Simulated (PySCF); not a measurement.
# COS: a changed input and its effect

System: COS, SMILES O=C=S.
Method of run A: RKS PBE0-D4/def2-TZVPP (PySCF 2.14.0).

The geometry comes from this level: PBE0-D4/def2-TZVPP. Text and figures count atoms from 1; the logs count them from 0 in places.

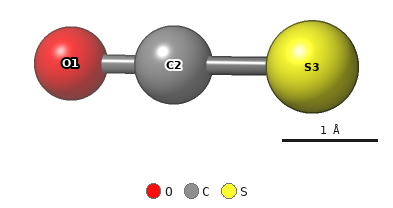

**Figure 1.** The structure as given in the input (ball-and-stick view, seen at a tilt; atoms are numbered from 1 in the order of the input).

The input, run A:
```python
import json, numpy as np
from pyscf import gto, scf, dft, mp, cc, lib
mol = gto.M(atom="""
O      0.000000    -0.000000    -1.288027
C     -0.000000     0.000000    -0.135701
S     -0.000000     0.000000     1.421791
""", basis='def2-TZVPP', charge=0, spin=0, verbose=3, max_memory=4000)
def mean_field(mol):
    mf = dft.RKS(mol, xc='pbe0').density_fit()
    mf.grids.level = 4
    mf.disp = "d4"
    mf.conv_tol = 1e-10; mf.chkfile = None; mf.max_cycle = 100
    return mf
last = {}
def solved(mol):
    mf = mean_field(mol); mf.kernel(last.get('dm'))
    if not mf.converged: mf = mf.newton().run(mf.mo_coeff, mf.mo_occ).undo_soscf()
    assert mf.converged
    last['dm'] = mf.make_rdm1()
    return mf
out = {}
def energy(mol, gradient=False):
    mf = out['mf'] = solved(mol)
    e = mf.e_tot
    out.update(e=e, ref=mf.e_tot)
    if not gradient: return e
    return e, mf.nuc_grad_method().kernel()
print('Total energy: %.8f Eh' % energy(mol))
mf = out.pop('mf')
out['dipole'] = mf.dip_moment(unit='Debye').tolist()
h = mf.Hessian().kernel()
for i in range(mol.natm): h[i, i] -= h[i].sum(0)   # sum_rule: a rigid shift costs nothing (the analytic Hessian lacks the grid's response)
d = np.random.default_rng(1).normal(size=(mol.natm, 3)); d *= 0.01 / np.linalg.norm(d); x = mol.atom_coords()   # check against two gradients
dg = (energy(mol.set_geom_(x + d, 'bohr', inplace=False).set(verbose=0), True)[1] - energy(mol.set_geom_(x - d, 'bohr', inplace=False).set(verbose=0), True)[1]) / 2; dg -= dg.mean(0)
off = np.linalg.norm(np.einsum('ijab,jb->ia', h, d) - dg) / np.linalg.norm(dg); print('Hessian against finite differences: %.4f' % off); assert off < 0.04
energy(mol.set(verbose=0)); out.pop('mf')
from pyscf.hessian import thermo
w = thermo.harmonic_analysis(mol, h, imaginary_freq=False)['freq_wavenumber']
print('Vibrations: ' + ' '.join('%.2f' % v for v in w) + ' cm-1, zero-point energy %.6f eV' % (w[w > 0].sum() / 2 / 8065.544))
out['hessian'] = h.transpose(0, 2, 1, 3).reshape(3 * mol.natm, -1).tolist()
out['x'] = mol.atom_coords(unit='angstrom').tolist()
json.dump(out, open('result.json', 'w'))
```

Launched with:
```bash
OMP_NUM_THREADS=2 python input.py
```

Hardware: 2 threads of AMD EPYC (Zen 5), 16 GiB of memory available, shared host.

Output (run A):
```
converged SCF energy = -511.338914950962
Total energy: -511.33891495 Eh
Dipole moment(X, Y, Z, Debye):  0.00000,  0.00000,  0.70420
WARN: DFTD4 does not support analytical Hessian, using finite difference.
Hessian against finite differences: 0.0001
Vibrations: 539.42 539.42 899.56 2156.38 cm-1, zero-point energy 0.256324 eV
```

For run B the input was changed thus:
```diff
-O      0.000000    -0.000000    -1.288027
-C     -0.000000     0.000000    -0.135701
-S     -0.000000     0.000000     1.421791
+O     -0.000000    -0.000000    -1.302834
+C     -0.000000     0.000000    -0.134091
+S     -0.000000     0.000000     1.433188
-    mf = dft.RKS(mol, xc='pbe0').density_fit()
+    mf = dft.RKS(mol, xc='pbe').density_fit()
```

Predict how the results change.

The total energies belong to different methods, so their difference says nothing on which is more stable or more accurate. The functional changes from PBE0 to PBE.

Output (run B):
```
converged SCF energy = -511.319770081621
Total energy: -511.31977008 Eh
Dipole moment(X, Y, Z, Debye): -0.00000, -0.00000,  0.75853
WARN: DFTD4 does not support analytical Hessian, using finite difference.
Hessian against finite differences: 0.0014
Vibrations: 509.00 509.00 868.00 2064.44 cm-1, zero-point energy 0.244896 eV
```

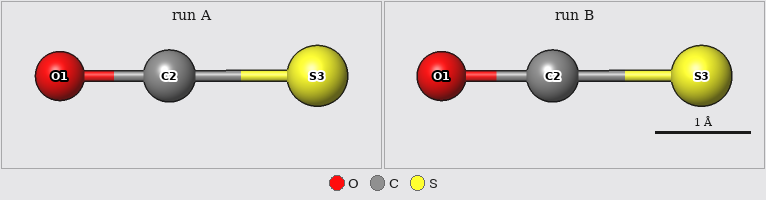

**Figure 2.** The two input geometries at one scale (ball-and-stick view, seen on its broad side). The atom that moves furthest after the best rigid fit is O1 (0.014 Å). Largest moves by element: O 0.014 Å, S 0.012 Å, C 0.002 Å. Among the contacts that change: O1–C2 1.152 → 1.169 Å, C2–S3 1.557 → 1.567 Å.

The two runs side by side:

| quantity | run A | run B |
| --- | --- | --- |
| outcome | converged | converged |
| total energy (hartree) | −511.338915 | −511.319770 |
| wall time (shared host) | 20 s | 17 s |
